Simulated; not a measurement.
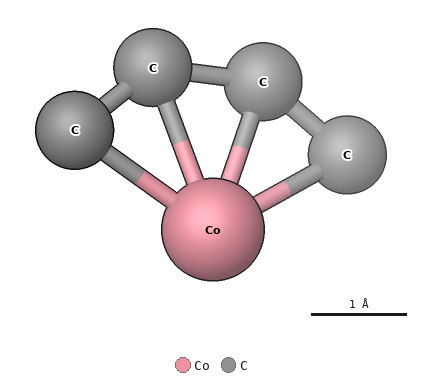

Figure 1. The input geometry (ball-and-stick view, seen at a tilt). Sticks mark near contacts. Bond lengths as drawn: C–C 1.19 to 1.27 Å and C–Co 1.76 to 1.84 Å.

## Single-point calculation of C₄Co

C₄Co, multiplicity 2, set up with UKS PBE/def2-SVPD.

The geometry was changed on purpose from one at this level: r2SCAN-D4/def2-SVP.

## Input file
```yaml
crystal:
  periodic: [true, true, true]
  atoms:
    - {symbol: Co, position_ang: [-1.032114, -0.170656, 0.029826]}
    - {symbol: C, position_ang: [0.135711, -1.538945, 0.354077]}
    - {symbol: C, position_ang: [0.545277, 0.724160, -0.161203]}
    - {symbol: C, position_ang: [0.692614, -0.506334, 0.123396]}
    - {symbol: C, position_ang: [-0.341488, 1.491776, -0.346105]}
basis:
  gaussian: {orbitals: def2-SVPD}
magnetization: {spin_polarized: true, initial_magnetization: 1}
hamiltonian: {xc: {name: PBE}}
scf: {omitted_lower_state_checks: [starts]}
output: {forces: true}
```

Machine: 4 threads of Arm Neoverse N1, 77 GiB of memory available, shared host.

Run as:
```bash
dft run in.yaml --threads 4 --pin off --events-out ev --progress --plain --max-ram 8704MiB
```

## Output
```
Error: YAML parse error: error: line 2 column 3: crystal: missing field `lattice` (a structure is typed as `lattice` and `atoms`, a molecule's as `atoms` in Å alone, or read from a run's directory, `checkpoint`)
 --> <input>:2:3
  |
1 | crystal:
2 |   periodic: [true, true, true]
  |   ^ crystal: missing field `lattice` (a structure is typed as `lattice` and `atoms`, a molecule's as `atoms` in Å alone, or read from a run's directory, `checkpoint`)
3 |   atoms:
4 |     - {symbol: Co, position_ang: [-1.032114, -0.170656, 0.029826]}
  |
```

## Outcome

| quantity | value |
| --- | --- |
| outcome | refused by the program |

## What went wrong

This input holds a deliberate fault: periodic. The program refused the input: “YAML parse error: error: line 2 column 3: crystal: missing field `lattice` (a structure is typed as `lattice` and `atoms`, a molecule's as `atoms` in Å alone, or read from a run's directory, `checkpoint`) --> <input>:2:3 | 1 | crystal: 2 | periodic: [true, true, true] | ^ crystal: missing field `lattice` (a structure …”

Timing: the run behind this (5 atoms in its input) lasted 0.05 s of wall time on 4 threads of Arm Neoverse N1. The machine was shared, so the time is rough. The program was a development build.
